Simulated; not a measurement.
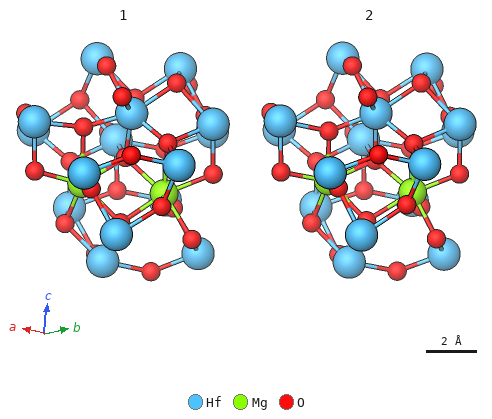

Two geometries of a defect cell of composition Hf₃₀Mg₂O₆₄, drawn at one scale. One is the start of a relaxation, the other its converged end. Style: ball-and-stick. Shown: the atoms within 5.0 Å of the atom that moves most (axes of the cell of the calculation (origin shifted)), from a free direction.

These are results of DFT, PBEsol, PAW, plane waves, not measurements. Set-up: plane-wave cutoff 420 eV; k-point mesh 1 × 1 × 1; mesh shifted by (0.25, 0.25, 0.25); collinear spin; atoms relaxed in a fixed cell; force threshold 0.03 eV/Å; at most 80 steps.

Which one is relaxed?

Structure 1 is the relaxed one. The atom that moves furthest is an O atom (0.19 Å along [2 −1 1]). By element the largest moves are O 0.19 Å, Mg 0.12 Å, Hf 0.11 Å. The cell stays as it was. Near-neighbour distances that change, for instance: Mg–O 2.096 → 2.379 Å, Mg–O 2.118 → 2.252 Å, Hf–O 2.273 → 2.157 Å, Hf–O 2.155 → 2.043 Å. Bond angles that change, for instance: Hf–O–Mg 101.0° → 112.0°, Hf–O–Hf 145.2° → 155.4°, Hf–O–Mg 104.4° → 97.5°. Over 8 geometry steps the energy falls by 1.480 eV per cell of the calculation. The largest force component goes from 1.6 to 0.014 eV/Å. The program noted that the starting moments weren't kept. The run may lie on a higher electronic state than the lowest, so the end point isn't shown to be the ground-state structure.

Time and hardware: the PBEsol relaxation behind this (96 atoms in its input) needed 39 s (wall time) on one NVIDIA GB200 GPU, with 8 threads of Arm Neoverse V2. Launch command: `dft run in.yaml --threads 8 --pin off --max-ram 118750MiB --runs-dir r --events-out ev --progress --plain --backend cuda --devices 0, --max-vram 170GiB`. The host was shared, and the program was a development build.
